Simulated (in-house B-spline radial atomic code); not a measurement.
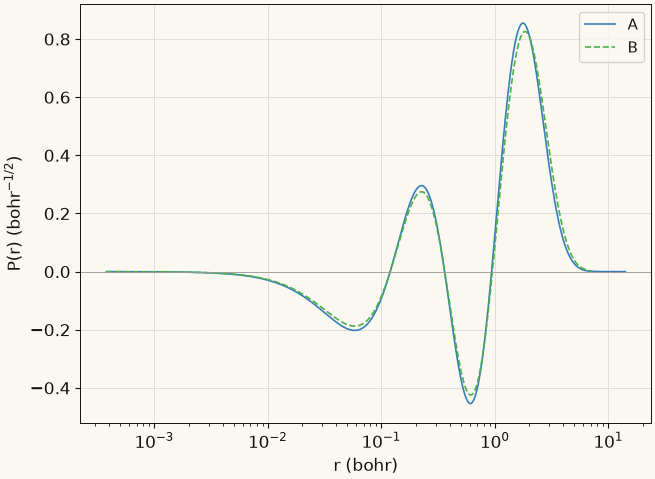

The I⁴⁺ ion was computed in two configurations: [Ar] 3d10 4s2 4p5 4d10 5s2 5p1 5f1 (high spin); [Kr] 4d10 5s2 5p1 (high spin). All numbers are computed, not measured: scalar-relativistic (spin-free one-electron X2C) PBE, spin-polarised, spherical fractional occupations, Fermi nucleus, basis-set limit (an in-house B-spline radial code). Radial functions and radii carry no picture-change correction.

The plot shows P(r) = r R(r) of the 5p up orbital in both runs.

> Assign A and B.

A is [Ar] 3d10 4s2 4p5 4d10 5s2 5p1 5f1 (high spin) (⟨r⟩ = 1.93 bohr, eigenvalue −51.8 eV); B is [Kr] 4d10 5s2 5p1 (high spin) (⟨r⟩ = 2.03 bohr, eigenvalue −45.2 eV). The orbital is smaller where the other electrons screen the nucleus less.

Timing: of two timed runs behind this, the shorter took 0.27 s of wall time and the longer 0.34 s, on one thread (processor not recorded).
